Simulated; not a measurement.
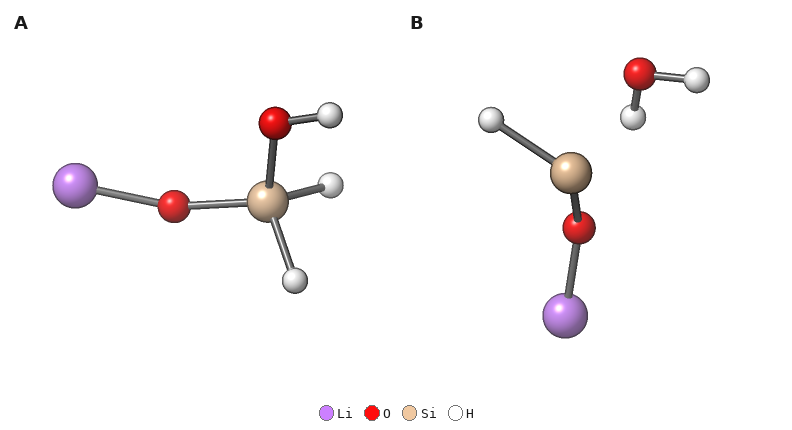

2 stationary structures of one formula. Geometries: PBE0-D4/def2-TZVP. Electronic energies: B3LYP-D4/def2-TZVPP, without zero-point energy. No frequency run is at hand to confirm each as a minimum. Each is one conformer, not always the lowest.

Which structure is the most stable?

Answer. A is lowest (Cs); B lies 2.791 eV above it (C1).

Give E(B) − E(A) in eV at these levels too: B3LYP-D4/def2-TZVPP; r2SCAN-D4/def2-TZVPP; PBE0-D4/def2-TZVP; ωB97M-V/def2-TZVPP; RHF-CCSD(T) (frozen core)/def2-TZVPP; PBE0-D4/def2-TZVPP; PBE-D4/def2-TZVPP.

| level | E(B) − E(A) (eV) |
| --- | --- |
| B3LYP-D4/def2-TZVPP | +2.791 |
| r2SCAN-D4/def2-TZVPP | +2.920 |
| PBE0-D4/def2-TZVP | +2.820 |
| ωB97M-V/def2-TZVPP | +2.758 |
| RHF-CCSD(T) (frozen core)/def2-TZVPP | +2.860 |
| PBE0-D4/def2-TZVPP | +2.786 |
| PBE-D4/def2-TZVPP | +2.569 |

Timing: 14 timed runs behind this (inputs of 7 atoms) needed 1.4 to 29 s of wall time each (median 3 s), on 2 threads of Arm Neoverse V2. The hosts were shared, and the program was a development build.
